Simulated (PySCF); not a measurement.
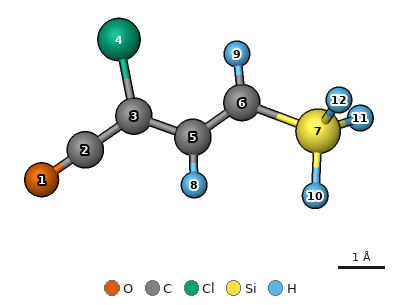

This is the input geometry for a relaxation of C₄H₅ClOSi. A ball-and-stick model, seen at a tilt.

The start comes from GFN2-xTB. Its atoms were then displaced at random by about 0.01 Å.

Level of theory: PBE0-D3(BJ)/def2-SVP geometry optimisation, gas phase (PySCF 2.14.0, density-fitted response routines).

```xyz
12

O     3.9402   -0.2523   -1.0699
C     2.9316   -0.2694   -0.4583
C     1.8084   -0.3093    0.2277
Cl    2.0678   -0.7703    1.9142
C     0.5078   -0.0129   -0.2936
C    -0.6259   -0.0438    0.4154
Si   -2.3055    0.3453   -0.2863
H     0.5249    0.2734   -1.3345
H    -0.5623   -0.3246    1.4808
H    -2.1783    0.6989   -1.6895
H    -3.1849   -0.8323   -0.1333
H    -2.8842    1.4689    0.4684
```

> Predict the outcome.

The largest move after the best rigid fit is that of O1, 0.094 Å. Largest moves by element: O 0.094 Å, H 0.081 Å, C 0.048 Å, Cl 0.024 Å, Si 0.021 Å. Among the contacts that change: Si7–H10 1.453 → 1.496 Å, C3–Cl4 1.767 → 1.738 Å, Si7–H12 1.472 → 1.497 Å, O1–C2 1.180 → 1.158 Å. Bond angles that change, for instance: C2–C3–Cl4 112.3° → 115.4°, C2–C3–C5 125.4° → 123.0°, C6–Si7–H11 109.4° → 111.4°. The energy falls by 0.094 eV in 7 geometry steps. The run took 62 s on 1 thread of Arm Neoverse V1, with other jobs on the host.

Final geometry:

```xyz
12

O     3.8940   -0.2029   -1.1353
C     2.9389   -0.2611   -0.4839
C     1.8364   -0.3252    0.2634
Cl    2.0854   -0.7847    1.9209
C     0.5144   -0.0265   -0.2534
C    -0.6274   -0.0615    0.4595
Si   -2.2878    0.3447   -0.2743
H     0.4961    0.2462   -1.3158
H    -0.5538   -0.3390    1.5182
H    -2.1027    0.6912   -1.7182
H    -3.2301   -0.8132   -0.1677
H    -2.9237    1.5036    0.4277
```

The end point in the same view:

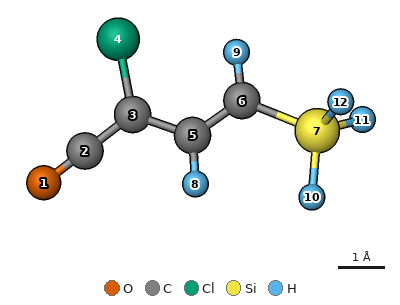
